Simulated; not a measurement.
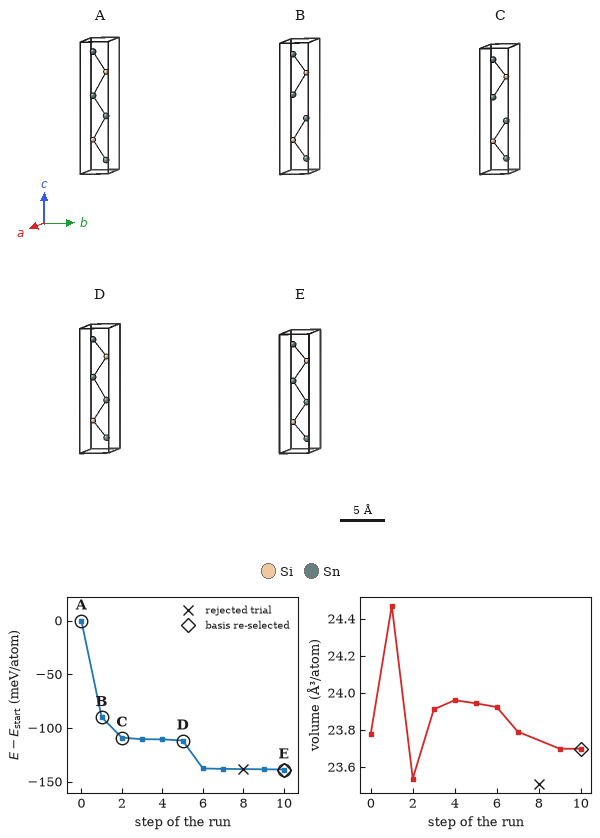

Frames of a relaxation of solid SiSn2 (a generated structure, set up in P6_3/mmc) (coarse preliminary run), marked on the history of the run. A ball-and-stick model of the cell of the calculation, seen slightly off an axis.

Theory: DFT PBE, scalar-relativistic, plane waves, PAW. Settings: plane-wave cutoff 420 eV; k-point mesh 6 × 6 × 1; occupations gaussian; smearing width 0.1 eV; no spin polarisation; cell and atoms relaxed; force threshold 0.04 eV/Å; at most 70 steps.

Describe the path.

Answer. The largest moves relative to the cell, 0.18 Å, are those of Sn atoms. Si stays in place. Cell: a = b 3.263 → 3.433 Å (+5.2 %), c 15.476 → 13.932 Å (−10.0 %). Volume −0.3 %. Near-neighbour distances that change, for instance: Si–Sn 3.194 → 2.918 Å, Sn–Sn 3.263 → 3.433 Å, Sn–Sn 3.194 → 3.336 Å. The space group stays P6_3/mmc (No. 194). After 8 accepted moves (10 points after the start) the energy has fallen by 139 meV per atom. Largest force component: 0.98 eV/Å at the start, 0.00075 eV/Å at the end. Pressure: 1.36 GPa at the start and 0.00 GPa at the end. The line search rejected the trial step at point 8 of the run, counted from 0. At 1 point the geometry stayed and the basis and grid were re-selected for the new cell (energy shift of 0.2 meV per atom at most each time). Cost: 47 s on 1 thread of Intel(R) Xeon(R) Processor @ 2.70GHz, on a shared host, peak memory 0.43 GiB. Energy changes below include the shifts from bases selected anew. From step 0 to 1: Sn atoms move most (0.19 Å), volume +2.9 %, energy −89.9 meV per atom. From step 1 to 2: Sn atoms move most (0.06 Å), volume −3.8 %, energy −19.1 meV per atom. From step 2 to 5: Sn atoms move most (0.02 Å), volume +1.7 %, energy −2.7 meV per atom. From step 5 to 10: Sn atoms move most (0.04 Å), volume −1.0 %, energy −26.9 meV per atom.

| step | E − E(0), meV/atom | largest force component, eV/Å | pressure, GPa | volume, Å³/atom | note |
| --- | --- | --- | --- | --- | --- |
| 0 | 0.00 | 0.9768 | 1.36 | 23.780 |  |
| 1 | -89.91 | 0.1592 | -1.13 | 24.470 |  |
| 2 | -108.99 | 0.0748 | 1.07 | 23.537 |  |
| 3 | -110.48 | 0.0186 | -0.03 | 23.911 |  |
| 4 | -110.60 | 0.0447 | -0.08 | 23.960 |  |
| 5 | -111.74 | 0.0869 | -0.32 | 23.943 |  |
| 6 | -137.71 | 0.0809 | -0.38 | 23.923 |  |
| 7 | -138.09 | 0.0390 | -0.24 | 23.790 |  |
| 8 | -137.89 | 0.0303 | 0.52 | 23.506 | rejected |
| 9 | -138.46 | 0.0012 | 0.00 | 23.698 |  |
| 10 | -138.67 | 0.0007 | 0.00 | 23.698 | same geometry, new basis |
